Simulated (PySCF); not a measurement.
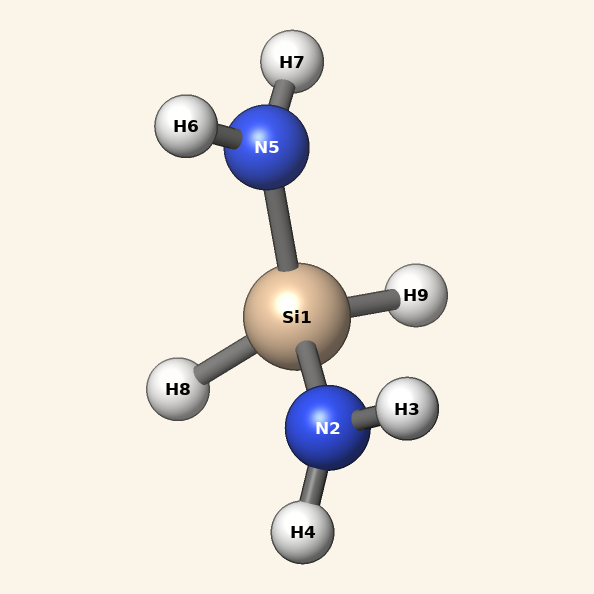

The computed structure is the end point of a PBE0-D3(BJ)/def2-SVP optimisation. No frequency run is at hand to confirm it as a minimum. Method: B3LYP/pcJ-1 indirect spin-spin coupling, non-relativistic, gas phase (PySCF 2.14.0). Isotopes: 1H, 15N, 29Si.

Give the spin–spin coupling constants of these pairs, with the number of bonds between them: Si1/H6, N5/H8, H4/H9, H7/H8.

| pair | bonds apart | J (Hz) |
| --- | --- | --- |
| Si1, H6 | 2 | −0.9 |
| N5, H8 | 2 | −1.9 |
| H4, H9 | 3 | −1.4 |
| H7, H8 | 3 | −1.4 |

Cost: the B3LYP/pcJ-1 indirect spin-spin coupling run behind this (9 atoms in its input) took 10 s of wall time on one thread (processor not recorded).
